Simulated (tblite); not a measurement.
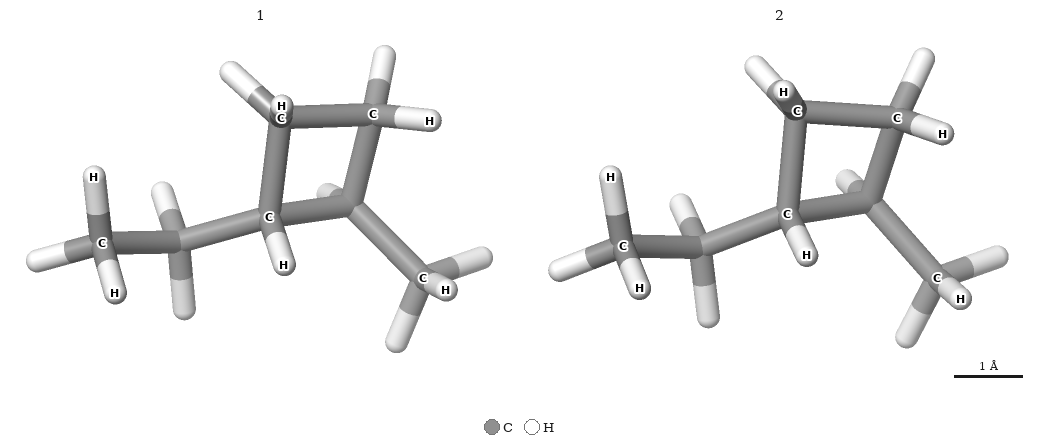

Two geometries of C$_{7}$H$_{14}$, drawn at one scale. One is the start of a relaxation, the other its converged end. Style: stick. Shown at a tilt.

Computed with GFN2-xTB geometry optimisation, gas phase (tblite 0.8.0). 

Question: Which of the two is the end point?

Answer: Structure 1 is the relaxed one. Over 66 geometry steps the energy falls by 3.03 kcal/mol. The largest move after the best rigid fit is that of an H atom, 0.39 Å. By element the largest moves are H 0.39 Å, C 0.18 Å. Near-neighbour distances that change, for instance: C–C 1.573 → 1.545 Å, C–C 1.505 → 1.521 Å, C–C 1.554 → 1.540 Å, C–H 1.106 → 1.093 Å. Bond angles that change, for instance: C–C–C 86.5° → 89.2°, C–C–H 111.6° → 109.6°.

The GFN2-xTB geometry optimisation behind this (21 atoms in its input) took 0.39 s (wall time) on one thread of Arm Neoverse V1, with a peak memory of 0.18 GiB. The host was shared, so the time is rough.
